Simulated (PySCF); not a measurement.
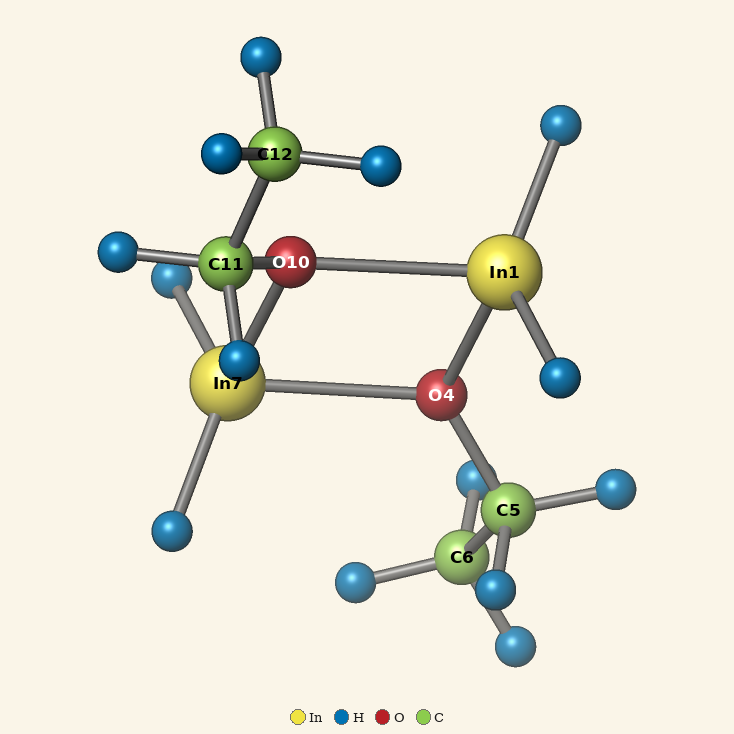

Distant atoms are faded towards the background colour. The computed structure is the end point of a PBE0-D3(BJ)/def2-SVP optimisation. No frequency run is at hand to confirm it as a minimum.

Q: How is the 4-membered ring In1–O4–In7–O10 puckered?

A: It is planar. The Cremer–Pople amplitude Q is 0.01 Å.

Q: Give the torsion angles round the ring, beginning with the bond from its second to its third atom.

A: −1°, 1°, −1°, 1°.

Time and hardware: the PBE0-D3(BJ)/def2-SVP geometry optimisation behind this (22 atoms in its input) needed 34 min of wall time on one thread of AMD EPYC, with a peak memory of 1 GiB. The host was shared with other jobs.
